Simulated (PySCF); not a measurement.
# Core-level calculation, with input and output: C2H4BBrO2

C2H4BBrO2, SMILES BrB1OCCO1, computed with delta-SCF UKS SCAN, pcX-1 on the ionised atom, pcseg-1 elsewhere, spin-free X2C (PySCF 2.14.0).

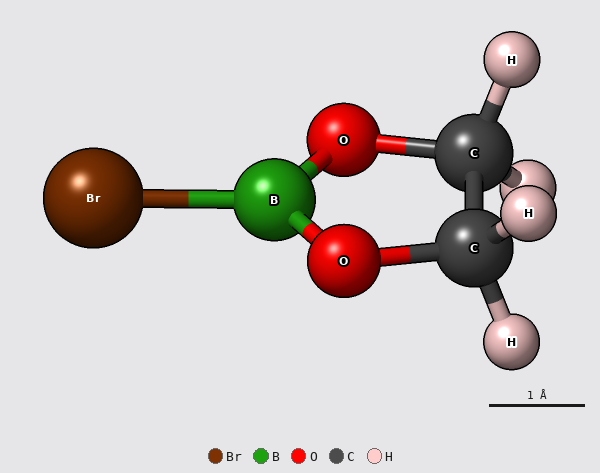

The structure (ball-and-stick view, seen at a tilt). Bond lengths as drawn: B–Br 1.90 Å, B–O 1.36 Å, C–C 1.54 Å, C–H 1.10 Å and C–O 1.42 Å.

The input
```
{"job": {"kind": "xps", "basis": "pcX-1"}, "charge": 0, "multiplicity": 1}
Br     3.034916    -1.298003     0.397241
B      1.297782    -0.550596     0.171018
O      0.864806    -0.047091    -1.011967
C     -0.487663     0.353894    -0.831858
C     -0.741706     0.215261     0.683280
O      0.394076    -0.479094     1.180743
H     -1.138910    -0.304459    -1.429130
H     -0.615929     1.384811    -1.193953
H     -1.653181    -0.356396     0.913426
H     -0.814608     1.192131     1.188521
```

The first line tells a small driver script what to run in PySCF; the rest is the geometry in Å.

Launch command:
```bash
OMP_NUM_THREADS=1 python <driver script> task.json out
```

Log
```
ground state, core basis on atom 1 (B), 127 functions
  cycle   1  E = -2852.55763815  |g| = 7.16e-01
  cycle   2  E = -2852.37218450  |g| = 1.22e+00
  cycle   3  E = -2852.65169695  |g| = 9.05e-02
  cycle   4  E = -2852.65347923  |g| = 2.45e-02
  cycle   5  E = -2852.65361087  |g| = 1.16e-02
  cycle   6  E = -2852.65363808  |g| = 2.23e-03
  cycle   7  E = -2852.65363798  |g| = 1.43e-03
  cycle   8  E = -2852.65363783  |g| = 6.19e-04
  cycle   9  E = -2852.65364222  |g| = 9.61e-05
  E(ground) = -2852.81356732 Eh
hole in B 1s of atom 1
  cycle   1  E = -2844.96886349  |g| = 1.18e+00
  cycle   2  E = -2843.51561352  |g| = 1.97e+00
  cycle   3  E = -2845.24967733  |g| = 4.26e-01
  cycle   4  E = -2845.32834217  |g| = 2.76e-01
  cycle   5  E = -2845.36541671  |g| = 1.19e-01
  cycle   6  E = -2845.37076557  |g| = 1.70e-02
  cycle   7  E = -2845.37090918  |g| = 9.39e-03
  cycle   8  E = -2845.37097304  |g| = 5.33e-03
  cycle   9  E = -2845.37098655  |g| = 4.39e-03
  cycle  10  E = -2845.37099742  |g| = 2.28e-03
  cycle  11  E = -2845.37099961  |g| = 3.75e-04
  E(ion) = -2845.52756209 Eh   <S^2> = 0.7863   hole on atom = 1.000   binding energy = 198.262 eV
ground state, core basis on atom 2 (O), 127 functions
  cycle   1  E = -2852.65730021  |g| = 2.52e-02
  cycle   2  E = -2852.65723885  |g| = 2.26e-02
  cycle   3  E = -2852.65730979  |g| = 1.32e-02
  cycle   4  E = -2852.65734429  |g| = 3.48e-03
  cycle   5  E = -2852.65734229  |g| = 7.37e-04
  cycle   6  E = -2852.65734375  |g| = 1.71e-04
  E(ground) = -2852.81371518 Eh
hole in O 1s of atom 2
  cycle   1  E = -2832.03086492  |g| = 2.22e+00
  cycle   2  E = -2831.34157394  |g| = 2.29e+00
  cycle   3  E = -2832.71072170  |g| = 5.62e-01
  cycle   4  E = -2832.76506029  |g| = 4.22e-01
  cycle   5  E = -2832.83985785  |g| = 8.95e-02
  cycle   6  E = -2832.84202435  |g| = 4.42e-02
  cycle   7  E = -2832.84307027  |g| = 6.77e-03
  cycle   8  E = -2832.84309435  |g| = 2.35e-03
  cycle   9  E = -2832.84309539  |g| = 9.11e-04
  cycle  10  E = -2832.84309691  |g| = 2.57e-04
  E(ion) = -2832.99911973 Eh   <S^2> = 0.7612   hole on atom = 1.000   binding energy = 539.183 eV
ground state, core basis on atom 3 (C), 127 functions
  cycle   1  E = -2852.65446978  |g| = 3.69e-02
  cycle   2  E = -2852.65416027  |g| = 5.07e-02
  cycle   3  E = -2852.65471339  |g| = 9.37e-03
  cycle   4  E = -2852.65472280  |g| = 5.95e-03
  cycle   5  E = -2852.65472979  |g| = 5.61e-04
  cycle   6  E = -2852.65472713  |g| = 2.64e-04
  E(ground) = -2852.81338119 Eh
hole in C 1s of atom 3
  cycle   1  E = -2841.33565326  |g| = 1.50e+00
  cycle   2  E = -2838.40720345  |g| = 2.56e+00
  cycle   3  E = -2841.48801281  |g| = 9.19e-01
  cycle   4  E = -2841.79439752  |g| = 4.95e-01
  cycle   5  E = -2841.88024992  |g| = 1.54e-01
  cycle   6  E = -2841.88764331  |g| = 7.31e-02
  cycle   7  E = -2841.88996117  |g| = 1.91e-02
  cycle   8  E = -2841.89010612  |g| = 6.40e-03
  cycle   9  E = -2841.89012980  |g| = 2.97e-03
  cycle  10  E = -2841.89013490  |g| = 1.32e-03
  cycle  11  E = -2841.89013740  |g| = 7.21e-04
  cycle  12  E = -2841.89013688  |g| = 2.97e-04
  E(ion) = -2842.04738424 Eh   <S^2> = 0.7738   hole on atom = 1.000   binding energy = 292.958 eV
```

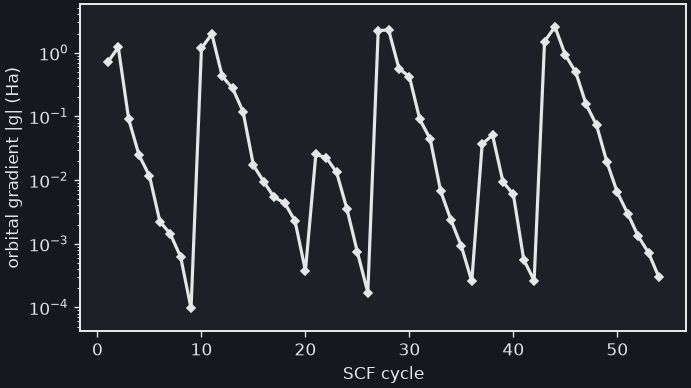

Convergence of the self-consistent field: orbital gradient |g| against the SCF cycle. All cycles printed in the log are drawn one after another.

Results in brief

```csv
quantity,value
outcome,converged
hardware,"1 CPU thread, shared host"
wall time,16 s
peak memory,0.58 GiB
```

Hardware used: one thread of Arm Neoverse V2. The machine was shared with other jobs.
